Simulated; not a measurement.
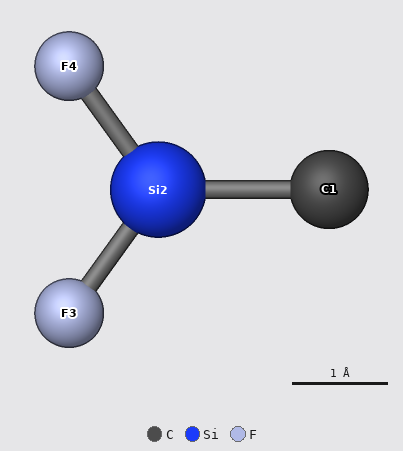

Fig. 1: The input geometry (ball-and-stick view, seen on its broad side; atoms are numbered from 1 in the order of the input). Bond lengths as drawn: C–Si 1.80 Å and F–Si 1.61 Å.

**Run report: CF2Si, single-point calculation**

System: CF2Si.
Method: CCSD(T)/def2-SVP, RHF.

The geometry was optimised with B3LYP/def2-SVP.

### Input
```yaml
crystal:
  periodic: [false, false, false]
  atoms:
    - {symbol: C, position_ang: [0.926982, -0.677739, 0.550632]}
    - {symbol: Si, position_ang: [-0.330501, 0.247584, -0.341976]}
    - {symbol: F, position_ang: [-1.691132, -0.362666, -0.947295]}
    - {symbol: F, position_ang: [-0.281650, 1.823021, -0.667161]}
basis:
  gaussian:
    orbitals: def2-SVP
total_charge: 0
correlation:
  method: ccsd_t
  frozen_orbitals: {C: 1, F: 1, Si: 5}
scf:
  omitted_lower_state_checks: [cluster_reference, increment]
```

Run as:
```bash
dft run molecule.yaml --threads 1 --pin off --max-ram 3480MiB --events-out events.jsonl --progress --plain --runs-dir runs
```

### Log
```
Functional definition: HF
  name "HF"
  exchange = exact_x
  correlation = 0
these checks for a lower state are left out or cut short: cluster_reference, increment
566 factors; integrals over basis functions are off by at most 6.7e-4 eV
mean field evaluation 1: about -14291.0967 eV, gradient 3.2e1 eV
mean field evaluation 2: about -14291.1412 eV, gradient 3.2e1 eV
mean field evaluation 4: about -14293.2221 eV, gradient 2.3e0 eV
mean field evaluation 8: about -14293.2741 eV, gradient 4.4e-1 eV
mean field evaluation 16: about -14293.2777 eV, gradient 2.8e-6 eV
mean field -14293.27770980 eV, -525.2682675034 hartree, gradient 2.8e-6 eV, S^2 0.000000; 2 other end points of the search recorded, 0 dependent functions left out; unrestricted orbitals would lower it
8 core orbitals not correlated: weight in the atoms' cores, before any rotation towards them, 1.000 or more for the frozen orbitals, at most 0.000 for the correlated occupied ones
reference -14293.27770980 eV, -525.2682675034 hartree; 11, 11 occupied and 41, 41 virtual orbitals, 566 factors
second order -15.02706568 eV of doubles, -0.00000000 eV of singles
cycle   1  -15.18309970 eV  change   -1.6e-1 eV  update   1.1e-1
cycle   2  -15.62433707 eV  change   -4.4e-1 eV  update   4.3e-2
cycle   3  -15.79510180 eV  change   -1.7e-1 eV  update   2.6e-2
cycle   4  -15.79296170 eV  change    2.1e-3 eV  update   8.1e-3
cycle   5  -15.78976994 eV  change    3.2e-3 eV  update   4.2e-3
cycle   6  -15.79312848 eV  change   -3.4e-3 eV  update   2.0e-3
cycle   7  -15.79362342 eV  change   -4.9e-4 eV  update   1.0e-3
cycle   8  -15.79335943 eV  change    2.6e-4 eV  update   5.3e-4
cycle   9  -15.79361147 eV  change   -2.5e-4 eV  update   2.6e-4
cycle  10  -15.79359892 eV  change    1.3e-5 eV  update   1.5e-4
cycle  11  -15.79350811 eV  change    9.1e-5 eV  update   9.6e-5
cycle  12  -15.79353641 eV  change   -2.8e-5 eV  update   4.6e-5
cycle  13  -15.79355853 eV  change   -2.2e-5 eV  update   2.1e-5
cycle  14  -15.79357046 eV  change   -1.2e-5 eV  update   1.0e-5
perturbative correction -0.41008013 eV, -0.0150701668 hartree
Total energy: -14309.48136039 eV, -525.8637406793 hartree
Checks for a lower state left out: cluster_reference, increment
```

### Results in brief

| quantity | value |
| --- | --- |
| outcome | converged |
| total energy | −525.863741 hartree |
| SCF energy | −525.268268 hartree |
| MP2 energy | −525.820502 hartree |
| CCSD energy | −525.848671 hartree |
| correlation energy | −0.595473 hartree |
| (T) correction | −0.015070 hartree |
| basis functions | 60 |
| T1 diagnostic | 0.018 |
| SCF solution under orbital rotations | stable within restricted orbitals |
| hardware | 1 thread of Arm Neoverse V2, 24 GiB of memory available, shared host |
| wall time | 1.5 s |
| peak memory | 0.13 GiB |
